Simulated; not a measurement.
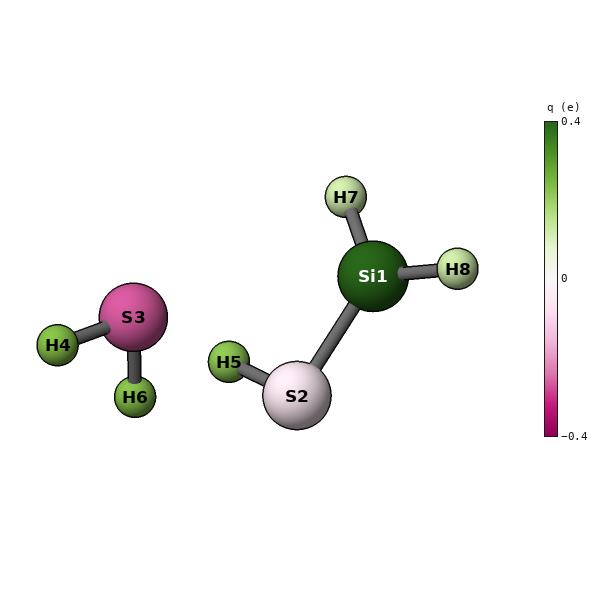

Atoms are coloured by their Mulliken charges. State: charge +1, singlet. Computed geometry: PBE0-D4/def2-TZVP optimisation. No frequency run is at hand to confirm it as a minimum. Properties computed with RKS PBE0-D4/def2-TZVP.

List the Mulliken charges.

| atom | value (e) |
| --- | --- |
| Si1 | 0.40 |
| S2 | −0.05 |
| S3 | −0.27 |
| H4 | 0.23 |
| H5 | 0.22 |
| H6 | 0.23 |
| H7 | 0.12 |
| H8 | 0.12 |

Mulliken values depend strongly on the basis set and can even reverse the polarity of a bond.

Timing: the PBE0-D4/def2-TZVP run behind this (8 atoms in its input) took 29 s (wall time) on 2 threads of Arm Neoverse V2. The host was shared, so the time is rough. The program was a development build.
